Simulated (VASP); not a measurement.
# MoTe₂ and WTe₂: how the bands change down the column

MoTe₂ and WTe₂ in single layers of one structure, both from an r²SCAN calculation by VASP. They differ in one element alone, Mo and W, which stand in one column of the periodic table. Each panel has its zero at its own valence-band top.

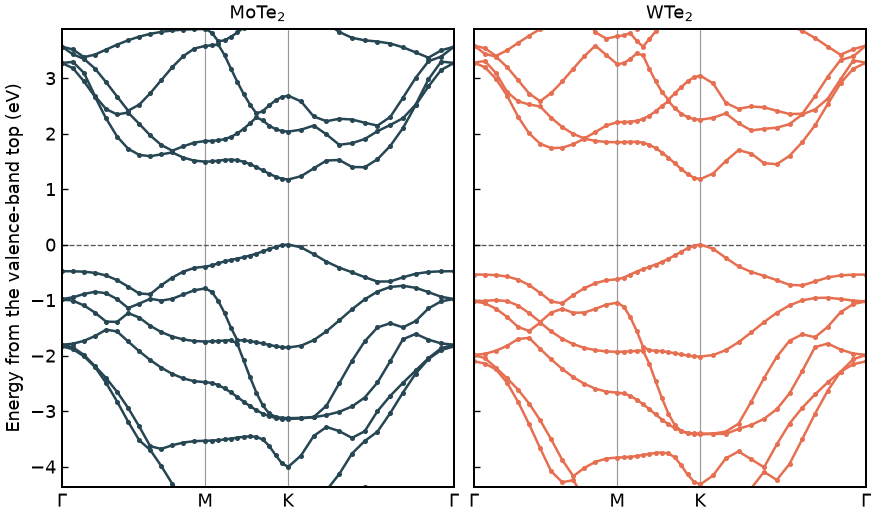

| compound | a (Å) | gap on the path (eV) | kind | valence top | conduction bottom |
| --- | --- | --- | --- | --- | --- |
| MoTe₂ | 3.54 | 1.17 | direct | K | K |
| WTe₂ | 3.54 | 1.18 | direct | K | K |

From MoTe₂ to WTe₂ the gap rises, from 1.17 to 1.18 eV. Both gaps are direct on this path. Spin–orbit coupling is left out, which matters most for the heaviest of them.

Measured cost of the runs behind these results (VASP, SCF and bands, r2SCAN+rVV10, 3 atoms, k-mesh 12×12×1, cutoff 350 eV), on shared hosts:

| formula | hardware | wall time |
| --- | --- | --- |
| Te2Mo | 4 MPI ranks of AMD EPYC 7R43 (Zen 3) | 84 s |
| Te2W | 4 MPI ranks of AMD EPYC 9R45 (Zen 5) | 35 s |
